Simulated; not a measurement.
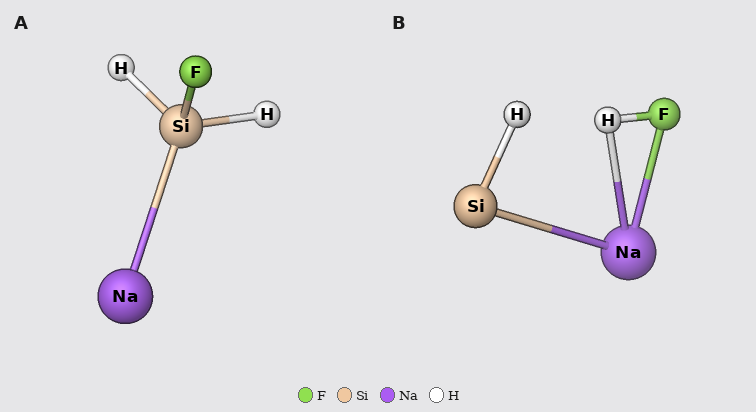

2 stationary structures of one formula. Geometries: PBE0-D4/def2-TZVP. Electronic energies: RHF-CCSD(T) (frozen core)/def2-TZVPP, without zero-point energy. No frequency run is at hand to confirm each as a minimum.

### Which is lowest in energy, and by how much?

A is lowest (Cs); B lies 283.0 kJ/mol above it (Cs).

Give E(B) − E(A) in kJ/mol at these levels too: PBE0-D4/def2-TZVPP; RHF-CCSD(T) (frozen core)/def2-TZVPP; PBE0-D4/def2-TZVP; PBE-D4/def2-TZVPP; ωB97M-V/def2-TZVPP; r2SCAN-D4/def2-TZVPP; B3LYP-D4/def2-TZVPP.

```
                               level  E(B) − E(A) (kJ/mol)
                  PBE0-D4/def2-TZVPP                +288.5
RHF-CCSD(T) (frozen core)/def2-TZVPP                +283.0
                   PBE0-D4/def2-TZVP                +292.5
                   PBE-D4/def2-TZVPP                +274.6
                  ωB97M-V/def2-TZVPP                +290.1
                r2SCAN-D4/def2-TZVPP                +302.3
                 B3LYP-D4/def2-TZVPP                +287.4
```

Timing: 14 timed runs behind this (inputs of 5 atoms) needed 1.4 to 40 s of wall time each (median 3.2 s), on 2 threads of Arm Neoverse V2. The hosts were shared with other jobs. The program was a development build.
